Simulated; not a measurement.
Single-point calculation, with input and output: Sr

The run: single-point calculation of Sr (I4₁/amd, 2 atoms in the cell). Method and program: DFT, PBE, norm-conserving pseudopotentials, the program's default files, scalar-relativistic, no spin polarisation.

It belongs to a series of runs on one base structure; here: volume scaled by 0.68, norm-conserving files. Figures and captions count atoms from 1; the log counts them from 0 in places.

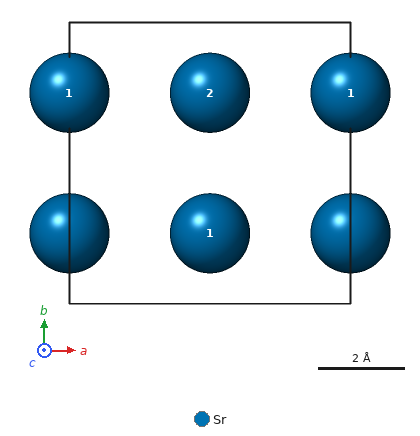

*The structure as given in the input (spheres-only view of the cell 2 times as large as that of the calculation, set on its symmetry axes, along the c axis; atoms are numbered from 1 in the order of the input). An atom can appear more than once, as a periodic image.*

## Input
```yaml
crystal:
  lattice:
    - [-3.2788785704, 3.2788785704, 1.7716690578]
    - [3.2788785704, -3.2788785704, 1.7716690578]
    - [3.2788785704, 3.2788785704, -1.7716690578]
  atoms:
    - { symbol: Sr, position: [-0.375, -0.125, -0.25] }
    - { symbol: Sr, position: [0.375, 0.125, 0.25] }
kpoints:
  mp_grid: { grid: [12, 12, 12] }
scf:
  occupations: { method: fermi_dirac, width: 0.1 }
hamiltonian:
  xc: pbe
  pseudopotentials: { kind: nc }
output:
  forces: true
  stress: true
  eigenvalues: true
```

Machine: 1 thread of Arm Neoverse V1, 112 GiB of memory available, shared host.

Launched with:
```bash
dft run input.yaml --threads 1 --pin off --max-ram 2048MiB --backend cpu --events-out ev --progress --plain --runs-dir out
```

## Output
```
Engine: dft, aarch64-unknown-linux-gnu
Pseudopotentials: kind: nc
Pseudopotential: Sr, nc, valence charge 10, recommended cutoff 925.187132 eV (normal), Sr.nc.paw (PseudoDojo's, or run here from an input of PseudoDojo's: the run reads no file of this project's for it)
Functional definition: PBE
  parameter kappa = 0.804
  parameter beta = 0.06672455060314922
  exchange = pbe_x(kappa = kappa, mu = beta*pi^2/3)
  correlation = pbe_c(beta = beta)
Crystal: 2 atoms, lattice volume = 76.189 Å³
Basis set: ecut = 925.187132 eV, 4885 PW (Γ), exchange–correlation on 100×100×100 points (8 copies of the dense FFT grid, shifted against one another)
Bands: 14, of which v1, the nominal top of the filled ones, is band 10 counted from 1 (9 counted from 0)
Symmetry: 16 space group operations
Space group: I41/amd (ITA 141), of the structure as read, at distance tolerance 4.2e-5 Å
k-points: 163 of 1728
Non-local potential: Sr, projectors of the file, l = 0: 2, l = 1: 2, l = 2: 2
Initial density: superposition of atomic densities (chi_scale 0.1, normalization cell)
Initial wavefunctions: pseudopotential atomic-orbital guess
Functional: x = pbe(κ = 0.804, μ = 0.2195149727645171), c = pbe(β = 0.06672455060314922)
SCF iter   1: F=—  HF=-1862.131258 eV  |F-HF|=—  |Δ(HF+E_count)|=         —  Δρ=1.03e-2  dr2=1.01e-1  ethr=3.10e-3  ⟨swp⟩=7.0  Hψ=16068  notcnv=0
preconditioner: auto → Kerker (q_TF=auto, 2.183 Å⁻¹)  [metal: Δε(μ)=0.006 eV  Ē_g=2.649 eV  σ=0.100 eV  W_gap=0.02  n_scr=16 (ndim 8)  ℏωp=8.5 eV  f_vac=0.000  D(μ)=1.28/eV (n_scr^D=4)]
SCF iter   2: F=—  HF=-1862.131464 eV  |F-HF|=—  |Δ(HF+E_count)|=   2.06e-4  Δρ=6.84e-3  dr2=5.12e-2  ethr=5.06e-4  ⟨swp⟩=1.1  Hψ=3602  notcnv=0
SCF iter   3: F=—  HF=-1862.131837 eV  |F-HF|=—  |Δ(HF+E_count)|=   3.73e-4  Δρ=1.68e-3  dr2=2.13e-3  ethr=2.56e-4  ⟨swp⟩=2.8  Hψ=4222  notcnv=0
SCF iter   4: F=—  HF=-1862.131603 eV  |F-HF|=—  |Δ(HF+E_count)|=   2.34e-4  Δρ=7.71e-4  dr2=3.25e-4  ethr=1.06e-5  ⟨swp⟩=3.0  Hψ=3639  notcnv=0
SCF iter   5: F=—  HF=-1862.131488 eV  |F-HF|=—  |Δ(HF+E_count)|=   1.14e-4  Δρ=1.43e-4  dr2=1.19e-5  ethr=1.63e-6  ⟨swp⟩=2.3  Hψ=3759  notcnv=0
SCF iter   6: F=—  HF=-1862.131582 eV  |F-HF|=—  |Δ(HF+E_count)|=   9.33e-5  Δρ=1.43e-5  dr2=1.09e-7  ethr=5.94e-8  ⟨swp⟩=2.0  Hψ=3704  notcnv=0
SCF iter   7: F=-1862.131582 eV  HF=-1862.131582 eV  |F-HF|=4.81e-9  |Δ(HF+E_count)|=   9.49e-8  Δρ=3.97e-6  dr2=9.98e-9  ethr=5.00e-10  ⟨swp⟩=8.3  Hψ=14755  notcnv=0
SCF 1 converged in 7 iterations: F = -1862.131582 eV  dr2 = 9.98e-9
```

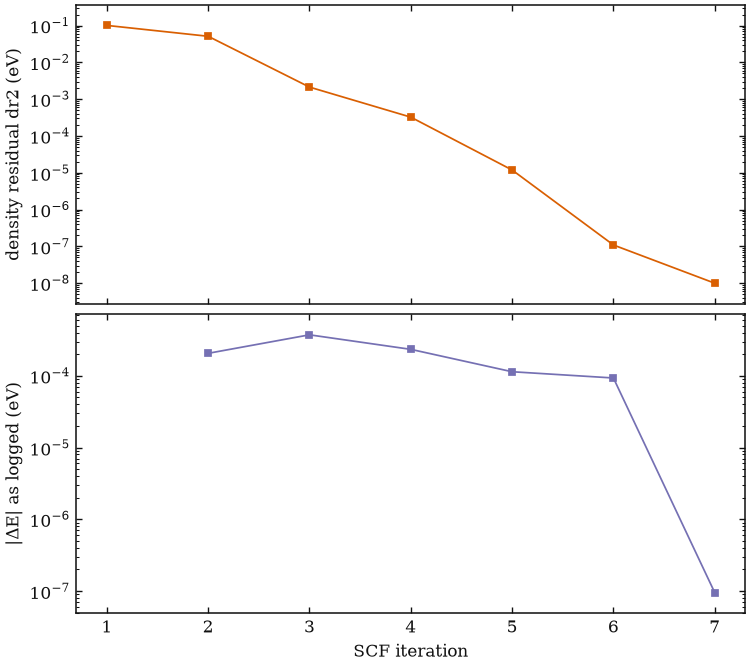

*Convergence of the self-consistent field: density residual dr2 and size of the energy change against the SCF iteration.*

The residual falls at every step.

```
SCF converged after 7 iterations
Free energy (F): -1862.131582 eV
Harris-Foulkes:  -1862.131582 eV  (|F-HF|=4.81e-9)
Internal energy: -1862.082789 eV  (E = F + TS)
E sigma→0 (E₀):  -1862.107185 eV
Entropy (-TS):   -0.048793 eV (-24.397 meV/atom)
Fermi energy:    7.892230 eV
--- Per-component energies (eV) ---
  E_band       = -206.265337
  E_kinetic    = 503.287263
  E_local      = -1273.430039  (includes V_loc(G=0)·N_el)
  E_nonlocal   = 274.280385
  E_hartree    = 313.206918
  E_xc         = -456.238733
  E_vxc        = -336.814353  (∫ρ·V_xc dr)
  E_ewald      = -1223.188583
  E_smearing   = -0.048793  (= −TS)
  E_closure    = -0.000000  (closes the sum)
  Σ components = -1862.131582   (vs F -1862.131582, Δ=0.00e0)
--- Forces (eV/Å), atoms counted from 1 ---
  atom   1  Sr     0.00000000     0.00000000     0.00000000
  atom   2  Sr     0.00000000     0.00000000     0.00000000
  max |Σ_I F_I| component: 0.00e0 eV/Å
--- Stress (GPa, compression-positive) ---
        5.929523       0.000000       0.000000
        0.000000       5.929523       0.000000
        0.000000       0.000000       6.054111
  P = ⅓ Tr σ = 5.9711 GPa (59.711 kbar)
--- Band table (eV; the first three rows and the last of 163) ---
  k-point 0: bands = ["-28.1662", "-27.9969", "-10.4853", "-10.4853", "-9.8476", "-9.8394", "-9.7822", "-9.7822", "4.1293", "6.9437", "8.7457", "9.0535", "9.8310", "11.8757"]
  k-point 1: bands = ["-28.1633", "-27.9997", "-10.4764", "-10.4754", "-9.8630", "-9.8382", "-9.7979", "-9.7794", "4.2015", "6.9871", "8.6922", "9.0828", "9.7812", "11.8705"]
  k-point 2: bands = ["-28.1548", "-28.0081", "-10.4500", "-10.4462", "-9.9026", "-9.8430", "-9.8347", "-9.7767", "4.4135", "7.0930", "8.5680", "9.1721", "9.6574", "11.7745"]
  k-point 162: bands = ["-28.0798", "-28.0798", "-10.6304", "-10.6304", "-9.8487", "-9.8487", "-9.6963", "-9.6963", "6.9264", "6.9264", "8.5228", "8.5228", "9.9021", "9.9021"]
```

## Results in brief

```json
{"quantity": "outcome", "value": "converged"}
{"quantity": "space group (tolerance 0.01 Å)", "value": "I4₁/amd (141)"}
{"quantity": "electrons treated", "value": "20"}
{"quantity": "free energy", "value": "−1862.1316 eV"}
{"quantity": "Fermi energy", "value": "7.892 eV"}
{"quantity": "pressure", "value": "5.97 GPa"}
{"quantity": "largest force (length of the vector)", "value": "under 0.001 eV/Å"}
{"quantity": "wall time", "value": "23 s"}
{"quantity": "peak memory", "value": "0.63 GiB"}
```

## Remarks

The cell is under a pressure of 6.0 GPa at this level, so it is not at its equilibrium volume.
